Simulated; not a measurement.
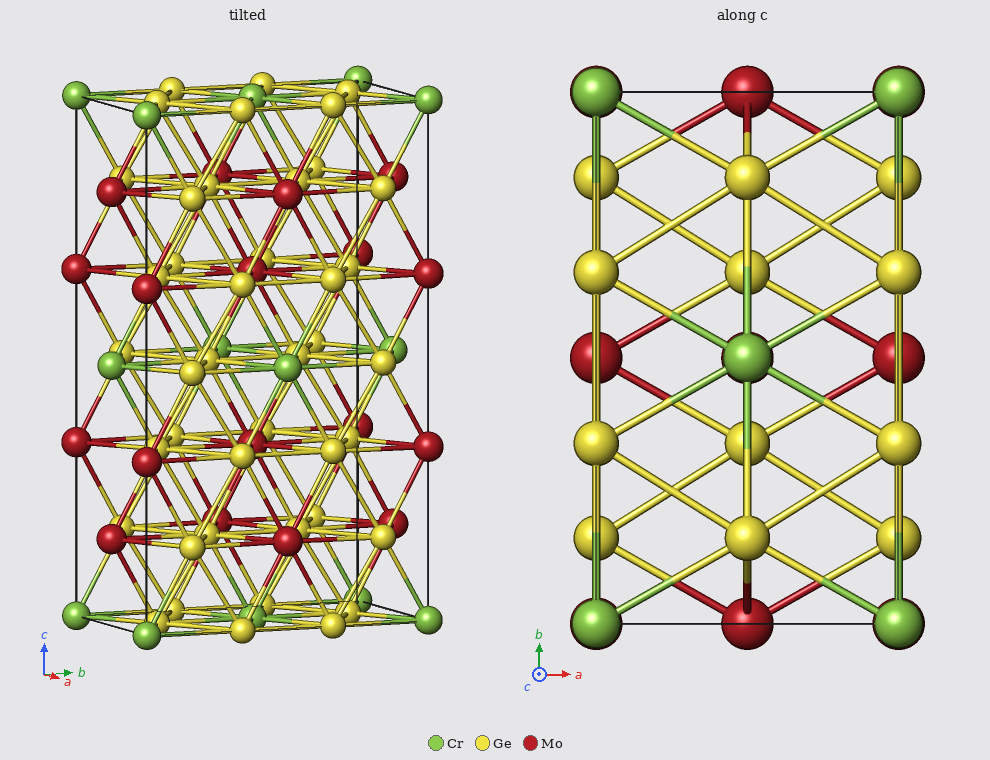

This ball-and-stick model is shown slightly off an axis and along the c axis. The conventional unit cell is outlined; an atom on or near a face, edge or corner is repeated at each equivalent position.

CrGe₆Mo₂, space group Fmmm (No. 69), a = 4.678 Å, b = 8.224 Å, c = 14.022 Å, α = 90.00°, β = 90.00°, γ = 90.00°. The structure was taken from a structure type filled with these elements by a generator (whether the compound takes this form wasn't checked). Earlier steps of the study may have refined or changed the cell and positions. The program was used for an electronic-structure calculation on it.

This one geometry was computed with an electronic-structure code (DFT, plane waves, PAW) at three levels of theory: PBE, r2SCAN and PBEsol.

> Which level gives the highest pressure at this volume, and what does that say about its equilibrium volume?

Highest: PBE (0.0 GPa), which points to the largest equilibrium volume. Lowest, with the smallest volume: PBEsol (-6.0 GPa). Levels within 0.5 GPa of each other can't be told apart.

> How does the band gap change with the level of theory?

All levels give a metal.

> Collect the results in a table.

| level | cutoff (eV) | k-mesh of the run's cell | gap (eV) | pressure (GPa) |
| --- | --- | --- | --- | --- |
| PBE | 420 | 10×10×10 | metal | 0.0 |
| r2SCAN | 500 | 10×10×10 | metal | -4.0 |
| PBEsol | 420 | 10×10×10 | metal | -6.0 |

Gaps are taken on the k-mesh, the band path or extra points of each run.

Wall time of the runs with 9 atoms in the input: PBEsol single point, 1.8 min; PBE single point, 2 min; r2SCAN single point, 3.1 min. They ran on 4 threads of Intel Xeon at 2.7 GHz. Launch command: `dft run input.yaml --threads 4 --pin off --max-ram 8192MiB --backend cpu --events-out ev --progress --plain --runs-dir out`. The times give a sense of scale, and aren't a controlled comparison. The hosts were shared with other jobs. The program was a development build.
